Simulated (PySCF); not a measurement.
## Atomic calculation, with input and output: Pr²⁺

System: Pr²⁺, configuration 1s2 2s2 2p6 3s2 3p6 3d10 4s2 4p6 4d10 4f2 5s2 5p6 6s1, multiplicity 4.
Method: unrestricted HF, ANO-RCC-VTZP, spin-free X2C-1e, Gaussian nucleus (PySCF).

## The input
```python
from pyscf import gto, scf, dft, mp, cc
import basis_set_exchange as bse
mol = gto.M(atom="Pr 0 0 0", charge=2, spin=3, symmetry="D2h",
            basis=gto.basis.parse(bse.get_basis("ANO-RCC-VTZP", elements=["Pr"], fmt="nwchem")),
            nucmod="G")
mf = scf.UHF(mol).sfx2c1e()
mf.irrep_nelec = {'Ag': (10, 9), 'B1g': (2, 2), 'B2g': (2, 2), 'B3g': (2, 2), 'B1u': (4, 4), 'B2u': (6, 4), 'B3u': (4, 4)}
mf.kernel()
```

The script is an equivalent of what the driver set up; the driver started from orbitals of its own, so the log can be shorter than this script's would be, and it computed the properties (radii, ⟨L²⟩, response) afterwards. It held the occupations shell by shell, which the script's counts by irreducible representation don't always enforce.

Hardware: 1 CPU thread, shared host.

## Log (extracts)
```
damping factor = 0
level_shift factor = 0
DIIS = <class 'pyscf.scf.diis.CDIIS'>
diis_start_cycle = 1
diis_space = 10
diis_damp = 0
SCF conv_tol = 1e-09
SCF conv_tol_grad = None
number electrons alpha = 30  beta = 27
cycle= 1 E= -9232.04857448486  delta_E= -0.0072  |g|= 0.0246  |ddm|= 0.048
cycle= 2 E= -9232.04867963677  delta_E= -0.000105  |g|= 0.00414  |ddm|= 0.00735
cycle= 3 E= -9232.04869300713  delta_E= -1.34e-05  |g|= 0.00154  |ddm|= 0.00513
cycle= 4 E= -9232.04870192751  delta_E= -8.92e-06  |g|= 0.00112  |ddm|= 0.00634
cycle= 5 E= -9232.04871169597  delta_E= -9.77e-06  |g|= 0.00127  |ddm|= 0.00645
cycle= 6 E= -9232.04869832817  delta_E= 1.34e-05  |g|= 0.000923  |ddm|= 0.00948
cycle= 7 E= -9232.04868513458  delta_E= 1.32e-05  |g|= 0.000105  |ddm|= 0.0211
cycle= 8 E= -9232.04868506659  delta_E= 6.8e-08  |g|= 2.4e-05  |ddm|= 0.00144
cycle= 9 E= -9232.04868506502  delta_E= 1.57e-09  |g|= 4.75e-06  |ddm|= 0.000242
cycle= 10 E= -9232.04868506507  delta_E= -4.37e-11  |g|= 2.43e-06  |ddm|= 2.63e-05
converged SCF energy = -9232.04868506507  <S^2> = 3.7515471  2S+1 = 4.0007735
```

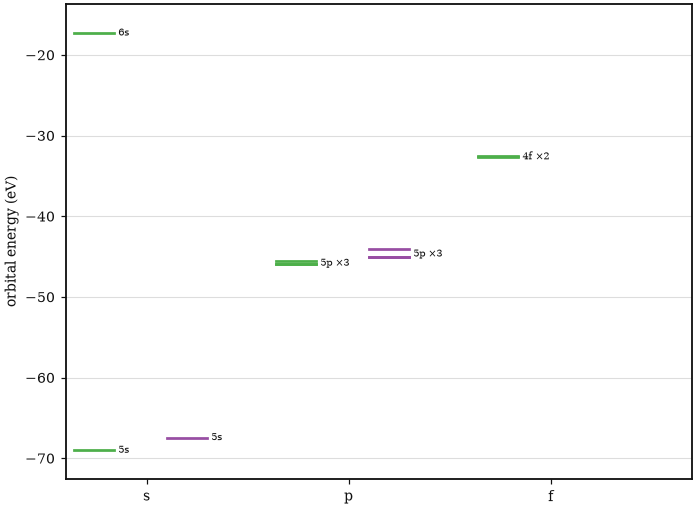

*Orbital energies of the mean field, from the top down to −69.0 eV, by angular momentum, α spin at the left of each column and β at the right; ×n counts the orbitals under one label.*

The highest filled orbital is 6s α at −17.3 eV, the lowest empty one d α at −11.8 eV.

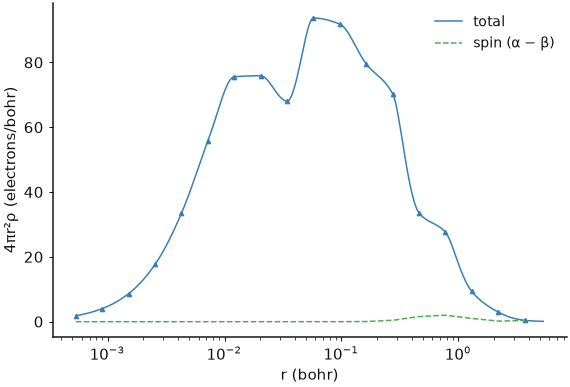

*Spherically averaged radial density 4πr²ρ of the mean field and its spin part; markers are the stored points, which are sparse, and the line is a monotone interpolation between them.*

The largest stored value is 93.7 electrons/bohr at r = 0.058 bohr. Root-mean-square radii of the shells: 4p 0.700, 4d 0.780, 4f 1.10, 5s 1.58, 5p 1.81, 6s 3.96 bohr.

## Results in brief

```tsv
quantity	value
outcome	converged
total energy	−9232.0487 hartree
⟨S²⟩	3.752
⟨L²⟩	24.03
SCF iterations	10
CPU time	4.9 s (integrals apart)
```

## Remarks

Radii and densities are those of the two-component orbitals, without the picture-change correction, so the innermost s shells come out slightly too small (about 1 % for 1s near Z = 40, more for heavier atoms). This is not the ground configuration of the species. ⟨L²⟩ departs from that of the intended term, so the determinant mixes terms.
